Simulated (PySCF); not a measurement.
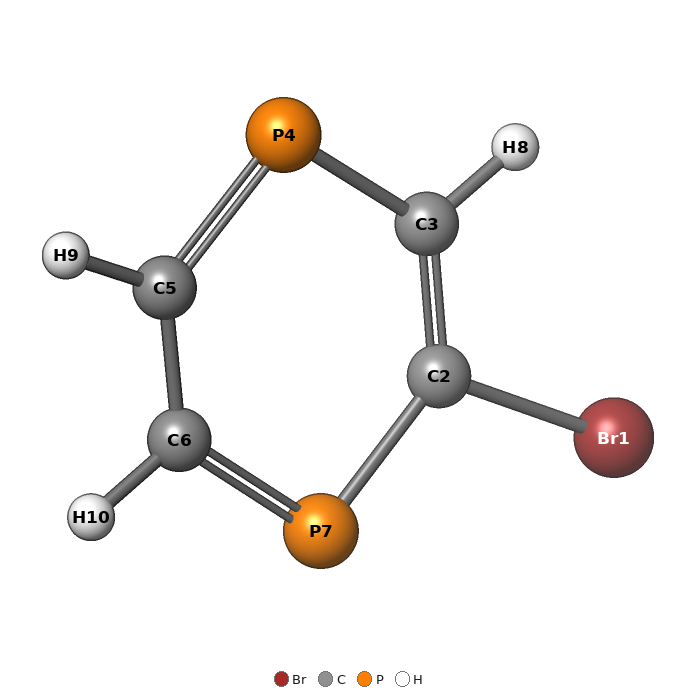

Computed geometry: GFN2-xTB optimisation. No frequency run is at hand to confirm it as a minimum. Properties computed with B3LYP/pcJ-1 (pcSseg-1 on Br) indirect spin-spin coupling, non-relativistic, gas phase (PySCF 2.14.0). Isotopes: 13C, 1H, 31P.

Give the spin–spin coupling constants of these pairs, with the number of bonds between them: C2/P7, P4/C5, C2/P4, P4/H8, C5/P7, P7/H10, P4/H10, P4/P7, P7/H8.

```json
{"pair": "C2, P7", "bonds apart": "1", "J (Hz)": "−97.0"}
{"pair": "P4, C5", "bonds apart": "1", "J (Hz)": "−67.6"}
{"pair": "C2, P4", "bonds apart": "2", "J (Hz)": "−24.5"}
{"pair": "P4, H8", "bonds apart": "2", "J (Hz)": "47.2"}
{"pair": "C5, P7", "bonds apart": "2", "J (Hz)": "−14.0"}
{"pair": "P7, H10", "bonds apart": "2", "J (Hz)": "51.9"}
{"pair": "P4, H10", "bonds apart": "3", "J (Hz)": "8.9"}
{"pair": "P4, P7", "bonds apart": "3", "J (Hz)": "73.6"}
{"pair": "P7, H8", "bonds apart": "3", "J (Hz)": "3.8"}
```

The geometry is semi-empirical. Around Br, P such bond lengths and angles can be off by a tenth of an ångström or more and by several degrees, and values that hang on the shape move with them.

The PySCF run behind this (10 atoms in its input) took 75 s on one thread of Arm Neoverse V2, with a peak memory of 1 GiB. The host was shared with other jobs, which can slow a run.
